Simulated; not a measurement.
# CoFe/AlN/Au, plane by plane

A film of AlN between CoFe and Au, with empty space beyond the electrodes. The atoms were relaxed with PBE.

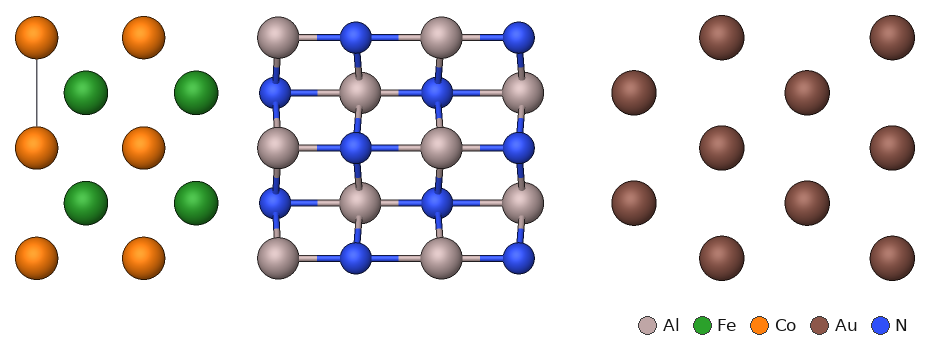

AlN has the rock-salt structure here. Left to right the picture shows four planes of CoFe, four planes that hold Al and N, and four planes of Au. From its first to its last plane the AlN film measures 6.28 Å. Next to it the electrodes' nearest planes stand 2.07 Å away on the left and 2.91 Å on the right. To share one net in the plane, the materials are stretched (+) or compressed (−) along the interface: AlN by −1.3 % and Au by −3.5 %.

| plane | atoms | distance to the next (Å) |
| --- | --- | --- |
| 1 | 1 Co | 1.27 |
| 2 | 1 Fe | 1.49 |
| 3 | 1 Co | 1.35 |
| 4 | 1 Fe | 2.07 |
| 5 | 1 N and 1 Al | 2.09 |
| 6 | 1 N and 1 Al | 2.09 |
| 7 | 1 N and 1 Al | 2.10 |
| 8 | 1 N and 1 Al | 2.91 |
| 9 | 1 Au | 2.26 |
| 10 | 1 Au | 2.20 |
| 11 | 1 Au | 2.19 |
| 12 | 1 Au |  |

The run (relaxation of atoms, PBE, spin-polarised, Al2FeCoAu2N2, 16 atoms, k-mesh 8×8×1, cutoff 420 eV) took 3.5 min on 4 threads of Arm Neoverse V1, shared host.
